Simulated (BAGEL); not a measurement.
**One shape, several levels: N2 (nitrogen)**

Wanted: a comparison of 4 runs (HF/STO-3G, HF/def2-SVP, B3LYP/6-31G, B3LYP/6-31G*) of N2 (nitrogen). 

The calculation is run with BAGEL 1.2.2.

4 further runs of the same task are left out: 2 that didn't finish, 2 set aside as unsound or not needed.

### Step 1. The system as given

N2: 2 atoms, total charge 0, spin state singlet. As SMILES, `N#N`. The shape is that of a PBE0-D4/def2-TZVP optimisation.

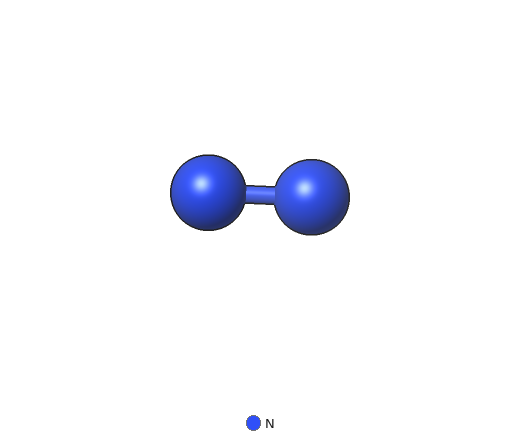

The structure, seen from a chosen angle (nitrogen blue).

### Step 2. A single-point energy at HF/STO-3G (run 1)

Contents of job.json:

```json
{ "bagel": [

{
  "title": "molecule",
  "basis": "sto-3g",
  "df_basis": "qzvpp-jkfit",
  "angstrom": false,
  "geometry": [
    { "atom": "N", "xyz": [     0.87966751,    -0.28402584,     0.45315632 ] },
    { "atom": "N", "xyz": [    -0.87966751,     0.28402584,    -0.45315632 ] }
  ]
},

{ "title": "hf", "charge": 0, "df": false },

{ "title": "print", "file": "orbitals.molden", "orbitals": true }

]}
```

The run is started by

```console
BAGEL_NUM_THREADS=1 BAGEL job.json > job.out
```

Standard output:

```text
* using 1 threads per process

  ===============================================================
  ===============================================================

  *** Geometry ***

  { "atom" : "N", "xyz" : [      0.879668,     -0.284026,      0.453156 ] },
  { "atom" : "N", "xyz" : [     -0.879668,      0.284026,     -0.453156 ] },

  Number of auxiliary basis functions:      154

  Since a DF basis is specified, we compute 2- and 3-index integrals:
    o Being stored without compression. Storage requirement is 0.000 GB

  Number of basis functions:       10
  Number of electrons      :       14

    * METHOD: MOLECULE                             0.02

  *** RHF ***

  === Nuclear Repulsion ===
    23.7983418255

      * DIIS with orbital gradients will be used.

  === RHF iteration (sto-3g) ===
      0       -107.45541289          0.03366586           0.00
      1       -107.49109808          0.00818295           0.00
      2       -107.49265245          0.00633604           0.00
      3       -107.49337752          0.00027576           0.00
      4       -107.49338008          0.00005309           0.00
      5       -107.49338027          0.00000318           0.00
      6       -107.49338027          0.00000030           0.00
      7       -107.49338027          0.00000001           0.00
      8       -107.49338027          0.00000000           0.00
    * SCF iteration converged.

    * Permanent dipole moment:
           (   -0.000000,     0.000000,    -0.000000) a.u.

    * METHOD: HF                                   0.02

    * METHOD: PRINT                                0.00

  ===============================================================
```

Run time: 0.4 s. Hardware: 1 thread of Intel Xeon Platinum 8559C (Emerald Rapids), shared host; peak memory 0.16 GiB.

### Step 3. A single-point energy at HF/def2-SVP (run 2)

Contents of calc.json:

```json
{ "bagel": [

{
  "title": "molecule",
  "basis": "svp",
  "df_basis": "qzvpp-jkfit",
  "angstrom": true,
  "geometry": [
    { "atom": "N", "xyz": [       0.465500,      -0.150300,       0.239800 ] },
    { "atom": "N", "xyz": [      -0.465500,       0.150300,      -0.239800 ] }
  ]
},

{
  "title": "hf",
  "df": false
},

{
  "title": "print",
  "file": "orbitals.molden",
  "orbitals": true
}

]}
```

The run is started by

```console
BAGEL_NUM_THREADS=1 BAGEL calc.json > calc.out
```

Standard output:

```text
* using 1 threads per process

  ===============================================================
  ===============================================================

  *** Geometry ***

  { "atom" : "N", "xyz" : [      0.879668,     -0.284026,      0.453156 ] },
  { "atom" : "N", "xyz" : [     -0.879668,      0.284026,     -0.453156 ] },

  Number of auxiliary basis functions:      154

  Since a DF basis is specified, we compute 2- and 3-index integrals:
    o Being stored without compression. Storage requirement is 0.001 GB

  Number of basis functions:       28
  Number of electrons      :       14

    * METHOD: MOLECULE                             0.02

  *** RHF ***

  === Nuclear Repulsion ===
    23.7983417694

      * DIIS with orbital gradients will be used.

  === RHF iteration (svp) ===
      0       -108.01453692          0.05694989           0.01
      1       -108.82391589          0.01463552           0.01
      2       -108.85092404          0.00602886           0.01
      3       -108.85297601          0.00235512           0.01
      4       -108.85328776          0.00042984           0.01
      5       -108.85330492          0.00005515           0.01
      6       -108.85330524          0.00001030           0.01
      7       -108.85330525          0.00000179           0.01
      8       -108.85330525          0.00000038           0.01
      9       -108.85330525          0.00000012           0.01
     10       -108.85330525          0.00000005           0.01
     11       -108.85330525          0.00000000           0.01
    * SCF iteration converged.

    * Permanent dipole moment:
           (    0.000000,    -0.000000,     0.000000) a.u.

    * METHOD: HF                                   0.16

    * METHOD: PRINT                                0.00

  ===============================================================
```

It took 0.58 s on 1 thread of Intel Xeon Platinum 8559C (Emerald Rapids), shared host; peak memory 0.08 GiB.

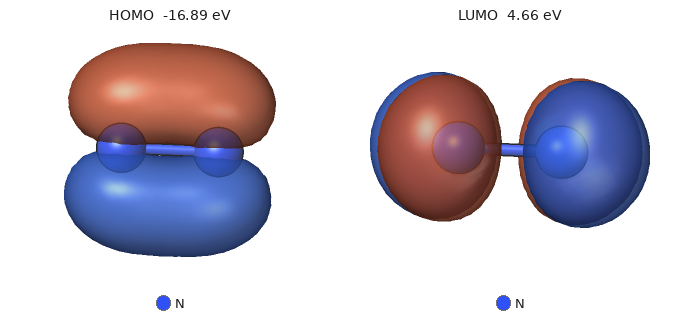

Frontier orbitals of this run, surfaces at ±0.2 Å^-3/2.

Run 3 isn't shown in full; the table further down has it.

### Step 4. Energy and forces at B3LYP/6-31G(d) (density fitting with qzvpp-jkfit, spherical functions) (run 4)

Contents of dft.json:

```json
{ "bagel": [

{
  "title": "molecule",
  "basis": "6-31gs.json",
  "df_basis": "qzvpp-jkfit",
  "angstrom": true,
  "geometry": [
    { "atom": "N", "xyz": [    0.465500,   -0.150300,    0.239800 ] },
    { "atom": "N", "xyz": [   -0.465500,    0.150300,   -0.239800 ] }
  ]
},
{
  "title": "force",
  "method": [
    { "title": "ks", "xc_func": "b3lyp" }
  ]
}

]}
```

The basis set 6-31G* is read from a file made from the Basis Set Exchange's data (not shown).

The run is started by

```console
BAGEL_NUM_THREADS=1 BAGEL dft.json > dft.out
```

Standard output:

```text
* using 1 threads per process

  ===============================================================
  ===============================================================

  *** Geometry ***

  { "atom" : "N", "xyz" : [      0.879668,     -0.284026,      0.453156 ] },
  { "atom" : "N", "xyz" : [     -0.879668,      0.284026,     -0.453156 ] },

  Number of auxiliary basis functions:      154

  Since a DF basis is specified, we compute 2- and 3-index integrals:
    o Being stored without compression. Storage requirement is 0.001 GB

  Number of basis functions:       28
  Number of electrons      :       14

    * METHOD: MOLECULE                             0.02

  The gradients will be computed analytically.

  *** Kohn-Sham DFT ***

    * Removing 2006 points whose weight is below 1.00e-10
    * Grid points: 27806

  === Nuclear Repulsion ===
    23.7983417694

       - DIIS with orbital gradients will be used.

  === KS iteration (b3lyp / 6-31gs.json) ===
      0       -100.68808571          0.23251472           0.03
      1       -103.65302091          0.24337214           0.02
      2       -108.26137993          0.12959048           0.02
      3       -109.51098962          0.01047209           0.02
      4       -109.51989666          0.00113746           0.02
      5       -109.51998171          0.00023487           0.02
      6       -109.51998537          0.00001636           0.02
      7       -109.51998539          0.00000065           0.02
      8       -109.51998539          0.00000001           0.02
    * SCF iteration converged.

    * Permanent dipole moment:
           (   -0.000000,     0.000000,    -0.000000) a.u.

  * Nuclear energy gradient

    o Atom   0
        x         -0.0430459657
        y          0.0138986394
        z         -0.0221737143
    o Atom   1
        x          0.0430459657
        y         -0.0138986394
        z          0.0221737143
  * Gradient computed with                              0.27

    * METHOD: FORCE                                0.50

  ===============================================================
```

Wall time 0.88 s (1 thread of Intel Xeon Platinum 8559C (Emerald Rapids), shared host); peak memory 0.16 GiB.

### Step 5. Overview of the runs

```
run                                                                 level  integral approximation      task  energy (Eh)  dipole moment (D)  wall time
  1                                                             HF/STO-3G                    none    energy  -107.493380               0.00      0.4 s
  2                                                           HF/def2-SVP                    none    energy  -108.853305               0.00     0.58 s
  3                        B3LYP/6-31G (density fitting with qzvpp-jkfit)             qzvpp-jkfit  gradient  -109.468720               0.00     0.78 s
  4  B3LYP/6-31G* (density fitting with qzvpp-jkfit, spherical functions)             qzvpp-jkfit  gradient  -109.519985               0.00     0.88 s
```

### Step 6. Results

| quantity | value |
| --- | --- |
| run 4: total energy | -109.51999 Eh |
| run 4: dipole moment | 0.00 D |
| run 4: largest force on an atom | 2.590 eV/Å |

In words: In run 1 the basis is minimal, so the values are rough. All runs together took 2.6 s, the longest 0.88 s.
